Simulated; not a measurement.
C6H11HfNO (SMILES [CH3][Hf]1234([NH2])([OH])[CH]5[CH]1[CH]2[CH]3[CH]54)

```xyz
20

C     1.7772    0.3920   -1.5016
Hf   -0.1514   -0.3651   -0.6272
N     0.2217   -2.3462   -0.3057
O    -1.3208   -0.2791   -2.1568
C    -0.8238    1.6887    0.6679
C    -1.7221    0.6660    1.0452
C    -0.9957   -0.3039    1.7698
C     0.3482    0.1183    1.8369
C     0.4562    1.3480    1.1544
H     1.9872   -0.1737   -2.4180
H     2.6400    0.2659   -0.8398
H     1.7284    1.4511   -1.7809
H     0.1654   -3.0241   -1.0545
H     0.4563   -2.8302    0.5468
H    -2.0408   -0.0917   -2.7491
H    -1.0702    2.5685    0.0904
H    -2.7769    0.6280    0.8141
H    -1.3981   -1.2175    2.1813
H     1.1596   -0.4168    2.3088
H     1.3597    1.9218    1.0181
```

Geometry: PBE0-D4/def2-TZVP; core potentials replace the inner electrons of Hf.

Method: RKS PBE0-D4/def2-TZVPP.

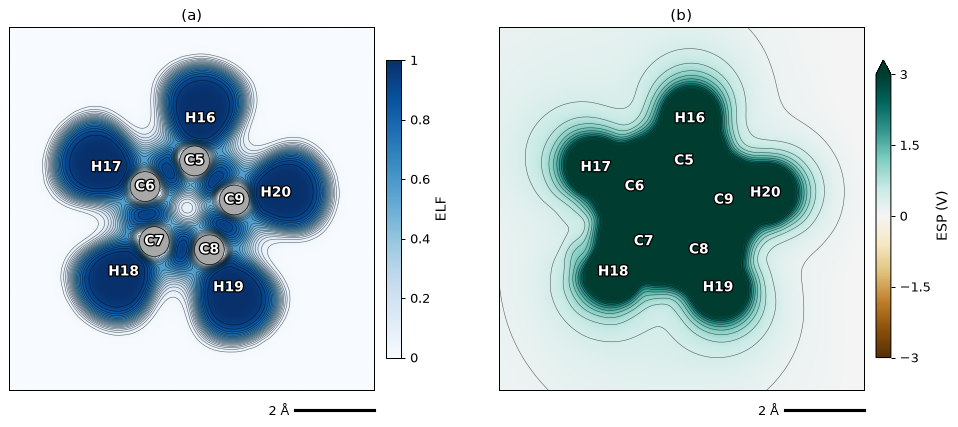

Figure 1. (a) ELF; (b) electrostatic potential on the plane of atoms C8, C9 and H20. Grey discs cover the atomic cores in the ELF map.

### Read the bonding off the picture.

The section cuts through C and H sites.
C–C (1.41 Å): the ELF peaks at about 0.95 between the atoms, as expected for a covalent bond.
The potential has no marked negative region in this plane.

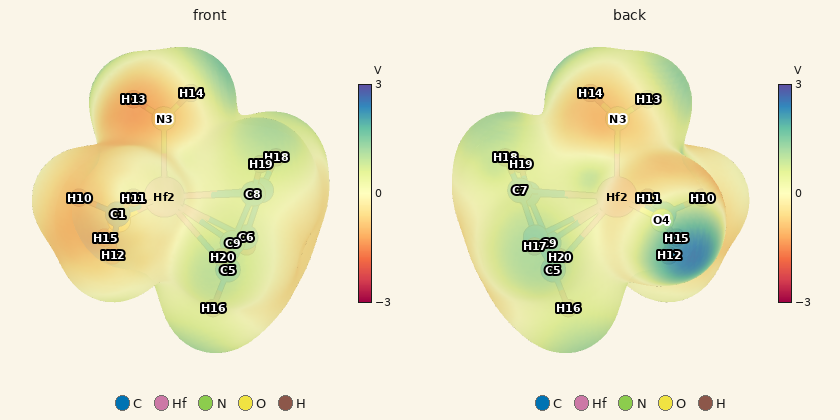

Figure 2. The molecular electrostatic potential painted on the density surface at 0.002 e/bohr³, seen from the front and from behind; red is negative and blue positive.

### Where is the surface potential most negative and most positive?

The most negative region (about −1.2 V) lies over N3, the most positive (about +2.3 V) over H15. N3 is a likely acceptor of a hydrogen bond.

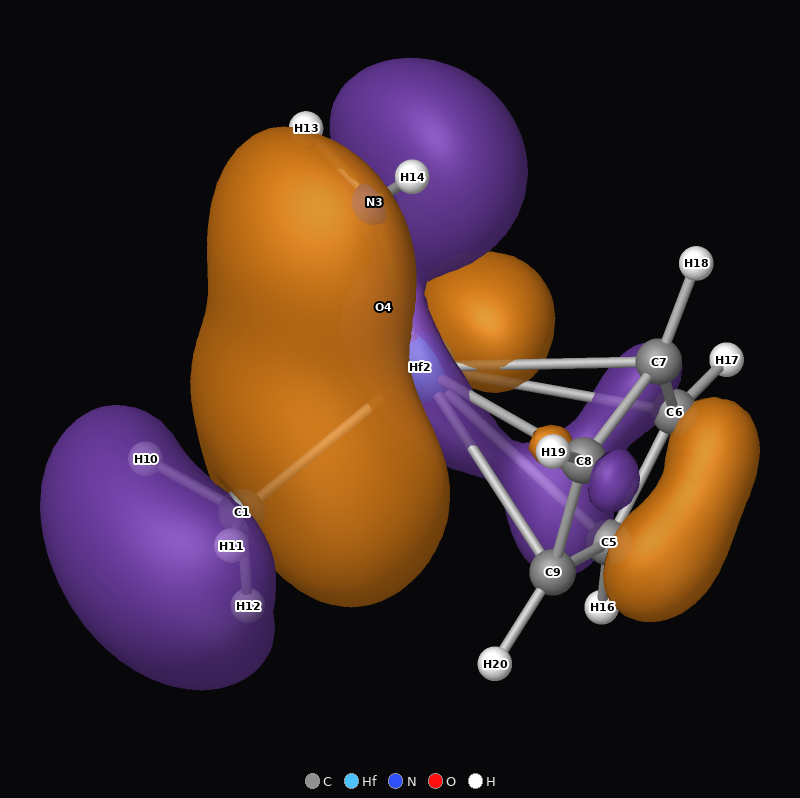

Figure 3. The HOMO at ±0.06 Å⁻³ᐟ² (orange and purple are the two phases), seen at an oblique angle.

### What is the character of this orbital?

By Hirshfeld shares it lies mainly on C1 (about 40 %), Hf2 (about 20 %) and N3 (about 20 %). Its energy is −6.80 eV.

The PBE0-D4/def2-TZVPP single point behind this (20 atoms in its input) took 8 s (wall time) on one NVIDIA H100 GPU, with 4 threads (processor not recorded). The command was `dft run in.yaml --threads 4 --pin off --events-out ev --progress --plain --max-ram 66560MiB --backend cuda --devices 0, --max-vram 37GiB`. The GPU was shared, so the time is rough. The program was a development build.
